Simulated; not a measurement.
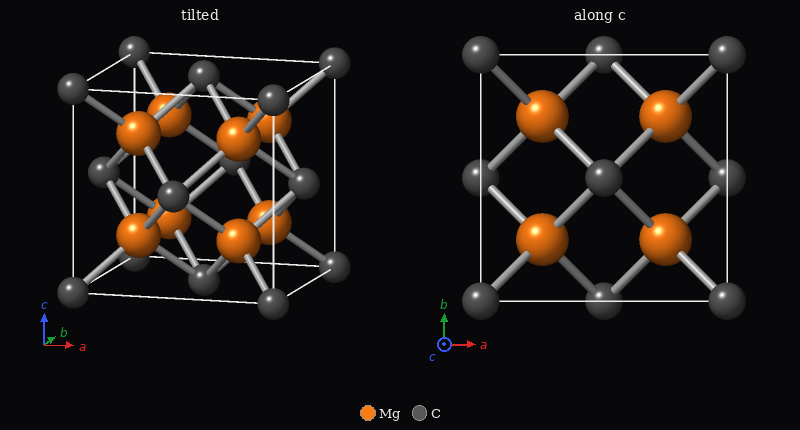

Shown here is a ball-and-stick view of the crystal, taken slightly off an axis and along the c axis. The parallelepiped is the drawn cell (a repeat of the simulation cell).

Mg2C, a = 5.475 Å, b = 5.475 Å, c = 5.424 Å, α = 90.00°, β = 90.00°, γ = 90.00°. Strictly the space group is I4/mmm (No. 139, within 0.01 Å). It is a distorted form of a face-centred cubic structure, space group Fm-3m (No. 225) within 0.25 Å: antifluorite. The model was built from a structure type filled with these elements by a generator (whether the compound takes this form wasn't checked). The cell was then strained or its atoms displaced on purpose. A calculation with the program used it as input.

This one geometry was computed with an electronic-structure code (DFT, plane waves, PAW) at three levels of theory: r2SCAN, PBE and HSE06. It was relaxed with r2SCAN and then strained.

Q: Which level gives the highest pressure at this volume, and what does that say about its equilibrium volume?

A: Highest: PBE (0.1 GPa), which points to the largest equilibrium volume. Lowest, with the smallest volume: r2SCAN (-1.9 GPa) and HSE06 (-2.3 GPa). Levels within 0.5 GPa of each other can't be told apart.

Q: How does the band gap change with the level of theory?

A: PBE: a gap of 0.70 eV, indirect; r2SCAN: a gap of 1.06 eV, indirect; HSE06: a gap of 1.34 eV, indirect.

Q: Collect the results in a table.

A:
| level | cutoff (eV) | k-mesh of the run's cell | gap (eV) | pressure (GPa) |
| --- | --- | --- | --- | --- |
| r2SCAN | 500 | 8×8×8 | 1.06 | -1.9 |
| PBE | 420 | 8×8×8 | 0.70 | 0.1 |
| HSE06 | 420 | 6×6×6 | 1.34 | -2.3 |

Gaps are taken on the k-mesh, the band path or extra points of each run.

Wall times with 3 atoms in the input: PBE single point, 4 s; r2SCAN single point, 6.7 s; HSE06 single point, 2.6 min. They ran on 4 threads (processor not recorded). Launch command: `dft run input.yaml --threads 4 --pin off --max-ram 3686MiB --backend cpu --events-out ev --progress --plain --runs-dir out`. The times give a sense of scale, and aren't a controlled comparison. The program was a development build.
